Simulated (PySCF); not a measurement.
Run report: C2H4ClSi, single-point calculation

System: C2H4ClSi, multiplicity 4, SMILES C=C[SiH]Cl.
Method: B3LYP/6-31G*, UKS (PySCF 2.14.0).

The geometry is that of the parent species in another charge or spin state. The geometry comes from this level: PBE0-D4/def2-TZVP.

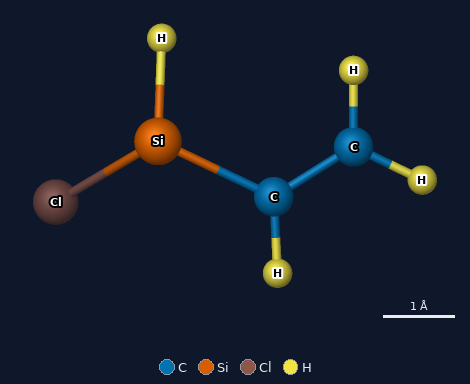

The structure (ball-and-stick view, seen on its broad side).

Key numbers:

- outcome: converged
- total energy: −828.111024 hartree
- basis functions: 72
- ⟨S²⟩: 3.757
- dipole moment: 2.41 D
- hardware: 1 thread of Arm Neoverse V1, 112 GiB of memory available, shared host
- wall time: 45 s
- peak memory: 0.4 GiB

The input (run.py):
```python
from pyscf import gto, dft

mol = gto.Mole()
mol.atom = '''
C        0.647000       1.027000      -0.659700
C        0.628500      -0.066700       0.105400
Si      -0.903600      -0.642600       0.947100
Cl      -1.031600      -2.697900       0.941300
H       -0.256900       1.588200      -0.880600
H        1.563900       1.404900      -1.102500
H        1.561300      -0.591000       0.301600
H       -2.116300      -0.079100       0.291500
'''
mol.max_memory = 1860
mol.basis = '6-31g*'
mol.charge = 0
mol.spin = 3
mol.verbose = 3
mol.build()

mf = dft.UKS(mol)
mf.xc = 'b3lyp'
mf.grids.level = 5
mf.conv_tol = 1e-10
mf.kernel()
if not mf.converged:
    mf = mf.newton().run(mf.mo_coeff, mf.mo_occ)

e_final = mf.e_tot
print(f'total energy: {e_final:.8f} hartree')
```

Command:
```bash
OMP_NUM_THREADS=1 python run.py
```

Output:
```
WARN: HOMO -0.0826062415591085 >= LUMO -0.332043020150185

WARN: HOMO -0.0764776453194318 >= LUMO -0.167023204087703

WARN: HOMO -0.120164082331851 >= LUMO -0.21033568097765

WARN: HOMO -0.121265057573627 >= LUMO -0.196616565719443

WARN: HOMO -0.125369290211866 >= LUMO -0.19664936514912

WARN: HOMO -0.124636131971262 >= LUMO -0.19428050404672

WARN: HOMO -0.125667876993414 >= LUMO -0.194481141617281

WARN: HOMO -0.12553062933705 >= LUMO -0.194388273956934

WARN: HOMO -0.125568649284471 >= LUMO -0.194423950896507

WARN: HOMO -0.12558446519064 >= LUMO -0.194456713121103

WARN: HOMO -0.125583901078109 >= LUMO -0.194453004547392

WARN: HOMO -0.125581172024046 >= LUMO -0.194449964967014

WARN: HOMO -0.12558272656519 >= LUMO -0.194451962150002

WARN: HOMO -0.12558246744952 >= LUMO -0.194451696638614

WARN: HOMO -0.125582564136049 >= LUMO -0.194451624021192

converged SCF energy = -828.111024423191  <S^2> = 3.7566871  2S+1 = 4.0033421
total energy: -828.11102442 hartree
```
